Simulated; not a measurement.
# Bands of 1T-CrSe₂ 3 layers along high-symmetry lines by spin

1T-CrSe₂ 3 layers, with a = 3.497 Å in the plane. A PBE+U calculation by the program (a plane-wave cutoff of 420 eV and 18 × 18 × 1 k-points). The cell of 9 atoms carries a moment of 7.25 μB. Zero is the Fermi level, the same for both spins.

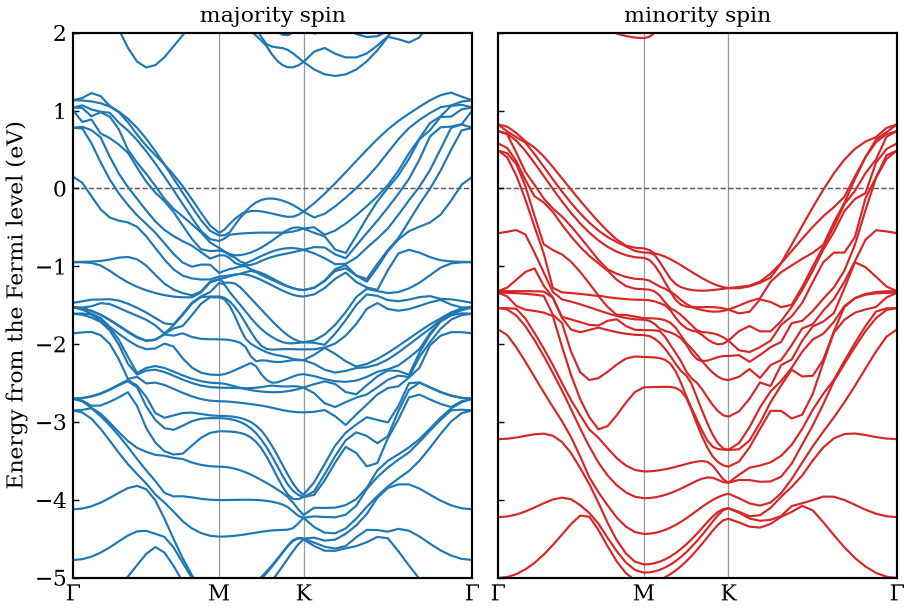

Eight majority bands cross the Fermi level. Seven minority bands cross the Fermi level. The bands are those of this one magnetic state; whether another order of the moments lies lower isn't tested here. Spin–orbit coupling isn't included.

Run time: 39 s on 8 threads of AMD EPYC 9B45 (Zen 5), shared host (SCF, bands and DOS, PBE+U-D3(BJ), spin-polarised, CrSe2, 9 atoms, k-mesh 18×18×1, cutoff 420 eV).
